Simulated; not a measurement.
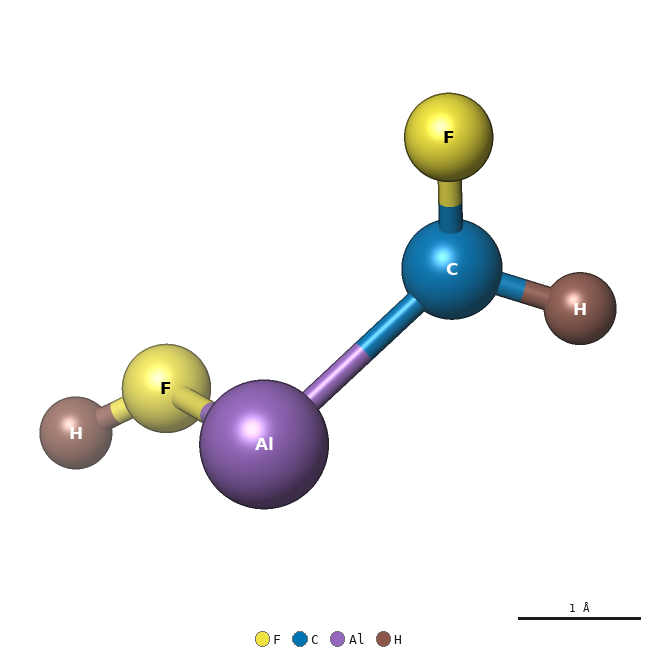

Distant atoms are faded towards the background colour. The species has charge +1 and is a spin singlet. The computed structure is the end point of a PBE0-D4/def2-TZVP optimisation. No frequency run is at hand to confirm it as a minimum. Masses are those of the most abundant isotopes; constants are for the rigid equilibrium geometry.

**What kind of rotor is it, and what are its rotational constants in GHz?**

An asymmetric top (C1): A = 10.5, B = 2.79, C = 2.36 GHz. Ray's parameter κ is −0.90, close to the prolate limit.

Timing: the PBE0-D4/def2-TZVP run behind this (6 atoms in its input) took 21 s of wall time on 2 threads of Intel Xeon Platinum 8488C. The host was shared, and the program was a development build.
